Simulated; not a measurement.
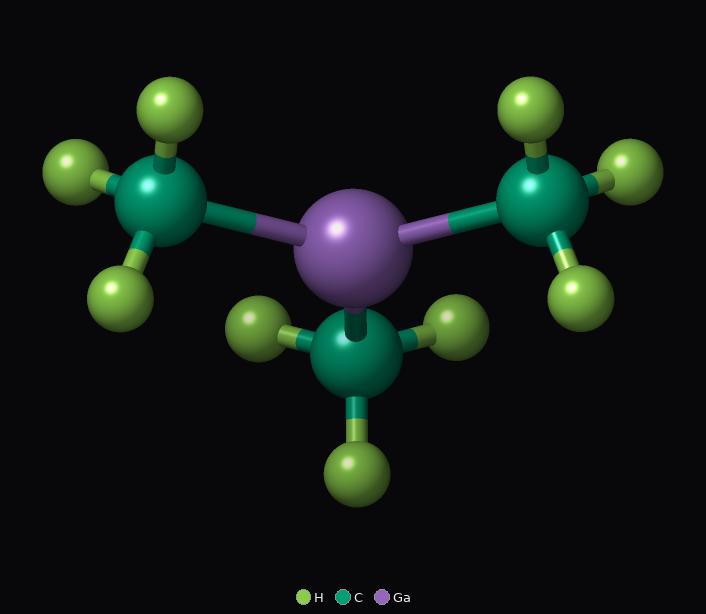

The computed geometry is a stationary point of PBE0-D4/def2-TZVP, a saddle point of order 1. Properties computed with CCSD(T)/CBS estimate, frozen core: MP2 correlation extrapolated from def2-TZVPP and def2-QZVPP, CCSD(T) minus MP2 from the smaller set.

Q: Estimate the T1 diagnostic.

A: 0.011.
